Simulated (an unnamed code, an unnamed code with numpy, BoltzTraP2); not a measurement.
# NaTlF2 (invented, CuAu-ordered zincblende type): polar coupling, polarons and model mobilities

Estimate the carrier mobilities of NaTlF2 (invented, CuAu-ordered zincblende type) from masses, dielectric constants, phonons and deformation potentials. The cell was relaxed beforehand at this level; its volume lies 12.6 % under that of the starting entry.

Main program and level: unnamed code; DFT LDA, scalar-relativistic, plane waves, PAW.

## 1. The starting structure

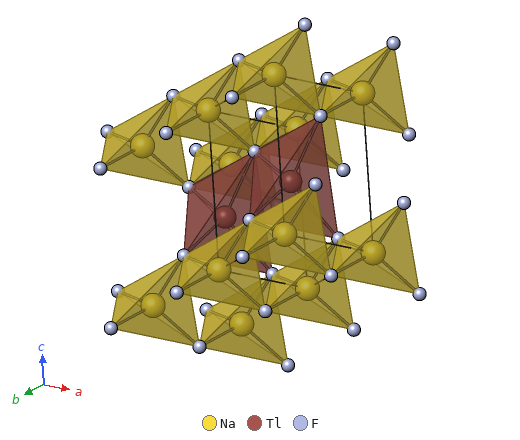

The starting structure, seen from a free direction (sodium yellow, thallium brown, fluorine light blue). 1×2×1 cells are drawn. Some periodic images of atoms are drawn too.

## 2. Tighter thresholds

The runs that follow take small differences, which need a base closer to rest than an ordinary relaxation gives.

input.yaml

```yaml
crystal:
  lattice:
    - [3.6882508104, 0.0, 0.0]
    - [0.0, 3.6882508104, 0.0]
    - [0.0, 0.0, 5.7170091908]
  atoms:
    - { symbol: Na, position: [0.0, 0.0, 0.0] }
    - { symbol: Tl, position: [0.5, 0.5, 0.5] }
    - { symbol: F, position: [0.0, 0.5, 0.2007173568] }
    - { symbol: F, position: [0.5, 0.0, 0.7992826432] }
kpoints:
  mp_grid: { grid: [8, 8, 6] }
hamiltonian:
  xc: lda
scf:
  occupations: { method: fixed }
output:
  forces: true
  stress: true
  eigenvalues: true
relax:
  adjacent_minimum: "off"
  f_tol: 0.001
  max_steps: 60
  cell: { stress_tol: 0.01 }
```

On the command line:

```sh
dft run input.yaml --threads 2 --pin off --max-ram 5120MiB --backend cpu --events-out ev --progress --plain --runs-dir out
```

Numbers of over 12 decimals in the logs are rounded to 6 here.

The program printed:

```text
Engine: dft, aarch64-unknown-linux-gnu
Pseudopotentials: kind: paw
Pseudopotential: Na, paw, valence charge 9, recommended cutoff 420 eV (normal), Na.paw
Pseudopotential: Tl, paw, valence charge 13, recommended cutoff 420 eV (normal), Tl.paw
Pseudopotential: F, paw, valence charge 7, recommended cutoff 420 eV (normal), F.paw
Functional definition: SPW92
  exchange = slater_x
  correlation = pw_c
[...]
F+E_penalty+E_count = -14203.32517778 eV   max|allowed force component| = 1.532e-4 eV/Å   (the final SCF, on the basis selected at the relaxed cell)
  cell:  # Å, volume = 77.6629 Å³
    - [3.672201, 0.0, 0]
    - [0.0, 3.672201, 0.0]
    - [0, 0.0, 5.759180]
  atoms:
    - { symbol: Na, position: [0, 0.0, 0] }
    - { symbol: Tl, position: [0.500000, 0.500000, 0.500000] }
    - { symbol: F, position: [0, 0.500000, 0.201350] }
    - { symbol: F, position: [0.500000, 0.0, 0.798650] }
[key lines of the parts left out:]
SCF converged after 6 iterations
Free energy (F): -14203.325178 eV
Fermi energy:    3.418788 eV
P = ⅓ Tr σ = -0.0018 GPa (-0.018 kbar)
```

Wall time 32 s (2 threads of Arm Neoverse V2, shared host); peak memory 0.41 GiB; 63 s of CPU time.

The steps of the relaxation:

```csv
step,energy less that of the first step (eV),largest force component (eV/Å),pressure (GPa),volume (Å³)
1,0.0000,0.0028,-0.01,77.77
2,-0.0001,0.0009,0.00,77.75
3,-0.0003,0.0003,0.01,77.70
4*,-0.0001,0.0003,0.00,77.70
5,-0.0002,0.0002,0.00,77.68
6*,-0.0001,0.0001,0.00,77.68
7,-0.0002,0.0002,0.00,77.66
8*,0.0000,0.0002,0.00,77.66
```

Relaxation steps marked * repeat the geometry before them on a plane-wave basis chosen anew for their cell, so energy and pressure can jump there.

Forces are held to the 8 operations that the run works with; a distortion that breaks them can't arise in this run.

```csv
"conventional cell, symmetrised",before,after,change
a (Å),3.688,3.672,-0.4 %
b (Å),3.688,3.672,-0.4 %
c (Å),5.717,5.759,+0.7 %
volume (Å³/atom),19.44,19.42,-0.1 %
```

Final coordinates:

```xyz
4
Lattice="3.6722 0.0000 0.0000 0.0000 3.6722 0.0000 0.0000 0.0000 5.7592" Properties=species:S:1:pos:R:3 pbc="T T T"
Na    0.0000    0.0000    0.0000
Tl    1.8361    1.8361    2.8796
F     0.0000    1.8361    1.1596
F     1.8361    0.0000    4.5996
```

This step gave:

- free energy: -14203.3252 eV
- pressure: -0.001795 GPa
- energy per atom: -3550.8313 eV
- volume per atom: 19.42 Å³
- VBM k: -0.5, -0.5, -0.5
- CBM k: 0, -0.5, 0
- gap on the ground-state mesh: 2.164 eV
- direct gap on the ground-state mesh: 2.987 eV

## 3. Effective masses

The curvature is taken from levels at small steps around each extremum, in 13 directions and at two step lengths.

input.yaml

```yaml
crystal:
  lattice:
    - [3.6722013374, 0.0, 0.0]
    - [0.0, 3.6722013374, 0.0]
    - [0.0, 0.0, 5.7591802613]
  atoms:
    - { symbol: Na, position: [0.0, 0.0, 0.0] }
    - { symbol: Tl, position: [0.5, 0.5, 0.5] }
    - { symbol: F, position: [0.0, 0.5, 0.201350438] }
    - { symbol: F, position: [0.5, 0.0, 0.798649562] }
kpoints:
  mp_grid: { grid: [8, 8, 6] }
hamiltonian:
  xc: lda
scf:
  occupations: { method: gaussian, width: 0.01 }
  n_extra_bands: 10
output:
  eigenvalues: true
  eigenstates:
    kpoints:
      - [0.0, -0.5, 0.0]
      - [0.004675592, -0.5, 0.0]
      - [0.0, -0.495324408, 0.0]
      - [0.0, -0.5, 0.007332816]
      - [0.003306143, -0.496693857, 0.0]
      - [0.003306143, -0.503306143, 0.0]
      - [0.003306143, -0.5, 0.005185084]
      - [0.003306143, -0.5, -0.005185084]
      [... 151 more points cut here ...]
checkpoint:
  read: start.run
  write: ck
  compress: false
  write_wavefunctions: false
  write_every: 100000
```

The program printed:

```text
[...]
Crystal: 4 atoms, lattice volume = 77.663 Å³
Basis set: ecut = 420 eV, 1515 PW (Γ)
Bands: 28, of which v1, the nominal top of the filled ones, is band 18 counted from 1 (17 counted from 0)
Symmetry: 8 space group operations
[...]
k-points: 60 of 384 (time reversal used)
[...]
--- Band table (eV; the first three rows and the last of 60) ---
  k-point 0: bands = [... 14 lower, 0.3171, 0.6660, 0.6660, 1.2143, 7.3274, 9.5534, 11.3189, 11.3189, ... 6 higher]
  k-point 1: bands = [... 14 lower, 0.3044, 0.6463, 0.6463, 1.4275, 6.8745, 10.1211, 11.3090, 11.3090, ... 6 higher]
  k-point 2: bands = [... 14 lower, 0.3543, 0.5979, 0.5979, 1.8139, 6.1867, 11.1760, 11.2893, 11.2893, ... 6 higher]
  k-point 59: bands = [... 14 lower, 0.0864, 0.0864, 0.2909, 3.4188, 6.9917, 6.9917, 10.6830, 10.8681, ... 6 higher]
[key lines of the parts left out:]
SCF converged after 2 iterations
Free energy (F): -14203.325178 eV
Fermi energy:    4.500602 eV
```

Elapsed: 15 s, on 2 threads; peak memory 0.41 GiB.

Numbers from this step:

```
gap                             : 2.164 eV
least direct gap at the extrema : 2.987 eV
```

Principal masses from central differences at 0.008 and 0.03 1/Å; none where several bands meet, where no mass tensor could be fitted or where the gap at the point is too small for a parabola. Band extrema:

```csv
band,point,k1,k2,k3,valleys in the zone,degeneracy,E - E_VBM (eV),direct gap there (eV),m1 (m_e),m2 (m_e),m3 (m_e),DOS mass of one valley (m_e),conductivity mass (m_e),non-parabolicity (1/eV)
conduction,X,0,-0.5,0,2,1,2.164,2.987,0.294,1.48,2.67,1.05,0.674,-
conduction,Z,0,0,-0.5,1,1,2.461,3.871,0.381,0.566,0.566,0.496,0.487,-
valence,A,-0.5,-0.5,-0.5,1,1,0,3.573,0.823,0.823,4.12,1.41,1.12,-
```

The refined gap is 2.164 eV, within a few meV of the value on the ground-state mesh. Spin–orbit coupling is left out, and with these heavy atoms it can move the edges and change the masses.

## 4. Deformation potentials

Levels of different cells share no zero. Differences between bands need none; single edges are taken against the potential at the nuclei and a deep semicore band.

This step: DFT LDA, scalar-relativistic, plane waves, PAW (unnamed code with numpy post-processing).

Numbers from this step:

```
modulus for uniform scaling (Voigt)     : 36.5 GPa
conduction volume potential             : 2.811 eV, from the deepest semicore band
valence volume potential                : -1.011 eV, from the deepest semicore band
longitudinal constants                  : 42.1, 42.1, 48.2 GPa, along x, y and z of the run's Cartesian frame, ions relaxed
effective acoustic potentials           : 3.06, 0.92 eV, electrons and holes, as the scattering model takes them: the volume part, with a shear part where a uniaxial potential or b and d were obtained; below cubic symmetry the r.m.s. over the strain directions that were run, each counted once
bulk modulus                            : 32 GPa
volume deformation potential of the gap : 3.822 eV, dE_gap/dlnV
pressure coefficient of the gap         : -190 meV/GPa
```

Central differences at +-0.005; hydro per unit volume strain; mean over a degenerate set; potential at the nuclei: smooth potential under a Gaussian of 0.2 Å, mean over atoms; neither reference gives absolute potentials. Deformation, by row:

```csv
strain,band,point,kx (Å⁻¹),ky (Å⁻¹),kz (Å⁻¹),"dE/d(strain), from the electrostatic potential at the nuclei (eV)",the same from the deepest semicore band (eV),lowest branch less the mean (eV),highest branch less the mean (eV)
hydro,conduction,X,0,-0.856,0,0.411,2.811,-,-
hydro,conduction,Z,0,0,-0.545,-0.864,1.536,-,-
hydro,valence,A,-0.856,-0.856,-0.545,-3.411,-1.011,-,-
xx,conduction,X,0,-0.856,0,0.782,3.346,-,-
xx,conduction,X,-0.856,0,0,2.483,5.047,-,-
xx,conduction,Z,0,0,-0.545,-0.798,1.766,-,-
xx,valence,A,-0.856,-0.856,-0.545,-3.214,-0.65,-,-
zz,conduction,X,0,-0.856,0,-1.647,0.648,-,-
zz,conduction,Z,0,0,-0.545,-0.966,1.329,-,-
zz,valence,A,-0.856,-0.856,-0.545,-3.417,-1.121,-,-
```

One per cent more volume, by uniform scaling, moves the gap of 2.16 eV by +38 meV.

## 5. Zone-centre phonons and dielectric response

Polar scattering is set by the two dielectric constants and the longitudinal optical modes, which linear response at the zone centre gives.

This step: DFT LDA, scalar-relativistic, plane waves, PAW (unnamed code).

input.yaml, the sections that differ from step 3:

```yaml
scf:
  occupations: { method: fixed }
output:
  eigenvalues: true
phonons:
  method: dfpt
  dielectric: true
  rigid_motions: translations
# crystal, kpoints, hamiltonian: as in step 3
# checkpoint: removed
```

The program printed:

```text
[...]
Crystal: 4 atoms, lattice volume = 77.663 Å³
Basis set: ecut = 420 eV, 1515 PW (Γ), exchange–correlation on 50×50×80 points (8 copies of the dense FFT grid, shifted against one another)
Bands: 22, of which v1, the nominal top of the filled ones, is band 18 counted from 1 (17 counted from 0)
[... 1 set-up line as in the run before ...]
k-points: 196 of 384 (irreducible under 1 space group operation, time reversal used)
[...]
optical modes at Γ + LO–TO along q̂ = [1.0000, 0.0000, 0.0000]:
      ω (cm⁻¹)  modes    IR ((D/Å)²/amu)
[...]
optical modes at Γ + LO–TO along q̂ = [0.0000, 1.0000, 0.0000]:
      ω (cm⁻¹)  modes    IR ((D/Å)²/amu)
[...]
optical modes at Γ + LO–TO along q̂ = [0.0000, 0.0000, 1.0000]:
      ω (cm⁻¹)  modes    IR ((D/Å)²/amu)
[...]
182.36      1             0.1238
        289.39      1             0.0000
        300.16      2             3.1733
        364.81      1             6.6345
[key lines of the parts left out:]
SCF converged after 8 iterations
Free energy (F): -14203.325178 eV
Fermi energy:    3.418790 eV
```

The job ended after 2.5 min (2 threads; peak memory 1.4 GiB; 4.9 min of CPU time).

Numbers from this step:

```yaml
point_group: -42m
```

ε∞:

```
3.29 0.00 0.00
0.00 3.29 0.00
0.00 0.00 2.62
```

ε₀ (ions relaxed, fixed cell):

```
9.66 0.00 0.00
0.00 9.66 0.00
0.00 0.00 5.98
```

Born charge (rows field, columns displacement) (e), principal values of the symmetric part by kind of site:

```csv
atom,atoms with these values,low,middle,high,mean
Na1,1,1.00,1.00,1.29,1.10
Tl2,1,1.30,1.30,1.53,1.38
F3,2,-1.75,-1.41,-0.56,-1.24
```

In full for F3:

```
-1.75  0.00  0.00
 0.00 -0.56  0.00
 0.00  0.00 -1.41
```

Transverse modes. Lines of the infrared spectrum (strongest = 100):

```csv
position (cm⁻¹),label,"IR intensity ((D/A)^2/amu), degenerate modes summed, relative"
52,E,6.5
163,E,100
171,B2,15
257,B2,82
289,A1,0.0
300,E,46
```

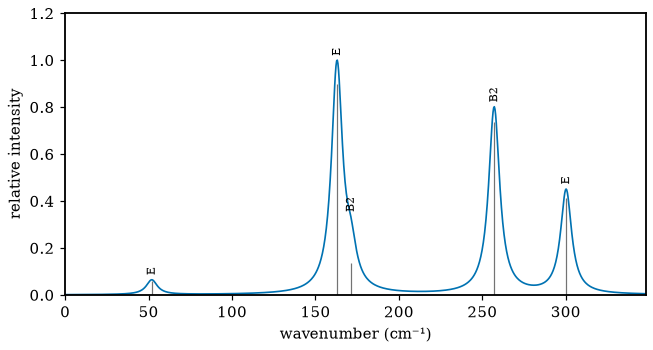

The infrared spectrum, broadened with Lorentzians of width 8 cm⁻¹; bars mark the lines.

No LO-TO term; unit eigenvectors of the mass-weighted matrix. Modes at Γ, with each element's share of the kinetic energy:

```csv
mode,frequency (cm⁻¹),symmetry,Na %,Tl %,F %
1,0.0,-,9,77,14
2,0.0,-,9,77,14
3,0.0,-,9,77,14
4,51.9,E,43,13,44
5,51.9,E,43,13,44
6,162.9,E,1,10,89
7,162.9,E,1,10,89
8,171.2,B2,30,23,47
9,257.1,B2,61,0,39
10,289.4,A1,0,0,100
11,300.2,E,47,0,53
12,300.2,E,47,0,53
```

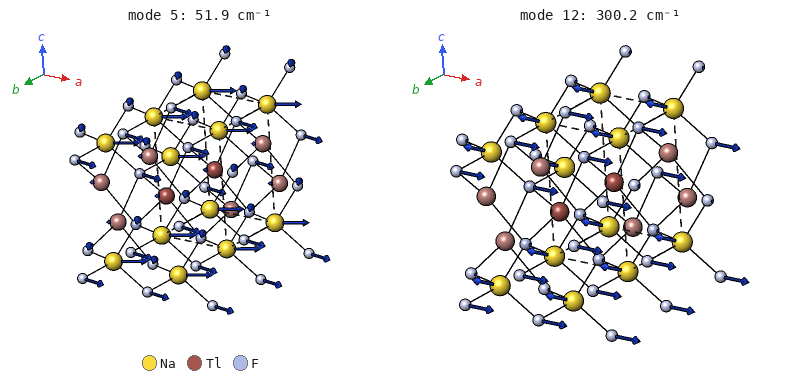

Displacement patterns of modes 5 and 12 at Γ; arrows are exaggerated. 1×2×1 cells are drawn. Some periodic images of atoms are drawn too.

The ions raise the dielectric constant from 3.07 to 8.43, as means over the axes. At Γ itself the modes leave out the LO-TO term; with it the longitudinal polar modes lie above their transverse partners.

## 6. Models fed with these numbers

The masses and dielectric data now enter closed formulas: Feynman's polaron for polar coupling.

This step: DFT LDA, scalar-relativistic, plane waves, PAW (unnamed code with numpy post-processing).

Isotropic Froehlich model, one effective LO mode; binding, v, w, mass and radius near 0 K, while the mobility takes v and w at 300 K. Polarons, by row:

```csv
carrier,Froehlich alpha,alpha hw (meV),Feynman binding energy (meV),v,w,model mass v²/w² (band masses),radius (Å),Hellwarth mobility at 300 K (cm²/Vs)
electron,4.14,149,160,3.68,2.28,2.61,11.5,5.14
hole,4.79,173,188,3.93,2.13,3.4,9.01,2.2
```

Polar modes alone. Table of electron mobility, Hellwarth polaron by temperature:

```csv
temperature (K),"electron mobility, Hellwarth polaron (cm²/Vs)"
100,41.2
150,13.5
200,8.09
300,5.14
400,4.24
500,3.8
700,3.36
```

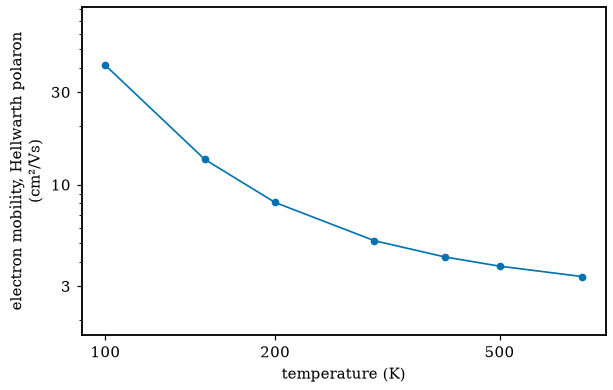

Electron mobility, Hellwarth polaron, plotted against temperature.

Polar modes alone. The hole mobility, Hellwarth polaron by temperature:

```csv
temperature (K),"hole mobility, Hellwarth polaron (cm²/Vs)"
100,18
150,5.8
200,3.43
300,2.2
400,1.85
500,1.69
700,1.53
```

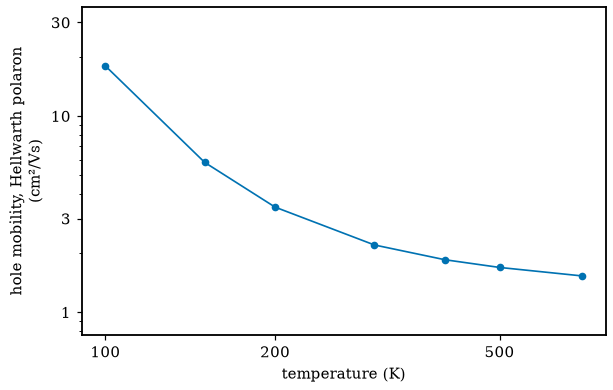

Hole mobility, Hellwarth polaron, plotted against temperature.

Formulas: α = (e²/4πε₀ħ)(1/ε∞ − 1/ε₀)√(m/2ħω) with the density-of-states mass of one valley; Feynman's variational v and w at temperature (Ōsaka), with Hellwarth's mobility on the conductivity mass; acoustic rate ∝ D² kT g(E)/C; Brooks–Herring impurities; elastic rates added at each energy, and the polar term solved with its in-scattering on Rode's ladder of energies E ± ħω; hydrogenic level 13.6 eV · m/ε₀² on the conductivity mass.

The models took:

| Item | Value |
| --- | --- |
| masses from | DFT LDA, scalar-relativistic, plane waves, PAW  |
| coupling from | DFT LDA, scalar-relativistic, plane waves, PAW  |
| ε∞ | 3.065  |
| ε static | 8.433  |
| LO energy | 36.06 meV, effective (Hellwarth-Biaggio B) |
| longitudinal modulus | 44.1 GPa |
| potential reference | deepest semicore band  |
| electron DOS mass | 1.05 m_e, one valley and band |
| electron conductivity mass | 0.674 m_e |
| electron valleys or bands | 2  |
| hole DOS mass | 1.41 m_e, one valley and band |
| hole conductivity mass | 1.12 m_e |
| hole valleys or bands | 1  |

## 7. Outcome

```yaml
electron_polaron: α = 4.14, binding 160 meV, Hellwarth mobility (polar modes) 5.14 cm²/Vs at 300 K
hole_polaron: α = 4.79, binding 188 meV, Hellwarth mobility (polar modes) 2.2 cm²/Vs at 300 K
```

In words: Both carriers couple with intermediate strength, and form large polarons of raised mass. No relaxation-time mobility is given for the electron: its polar coupling is too strong for a scattering picture. No relaxation-time mobility is given for the hole: its polar coupling is too strong for a scattering picture. The continuum model cannot tell whether a carrier traps itself on a few atoms, as holes do in many halides and oxides. The pressure coefficient in the table follows from the strain along each axis, since pressure strains this cell unevenly. The masses differ strongly by direction, which one averaged mobility hides. These are closed-form models on parabolic, isotropic bands, good for trends. They leave out intervalley, optical deformation and piezoelectric scattering, so where polar coupling is weak the mobilities can be several times too high, for holes up to ten times. Semilocal functionals usually give gaps that are too small, and light masses that are too light along with them. Spin–orbit coupling is left out, which can shift and split bands of the heavier elements. The structure was built on a prototype and is not known to exist; its stability against other structures was not tested. Heavy hole masses rest on level differences of a few meV, which the changing plane-wave count disturbs at this cutoff; they can be off by a quarter. Below cubic symmetry pressure strains the axes unequally, so the pressure coefficient is built from the potentials along the axes and differs from −a/B.

[Launcher and loader lines and one remark on files are left out of these logs.]

[Logs are printed without paths, hosts, clocks, repeated set-up lines and the standing remarks that a program may print on its own settings, such as how far it seeks lower states.]

[Hosts, paths, dates, database ids (printed as entryN), source tags and the programs' standing remarks are cut or masked in the printed files.]
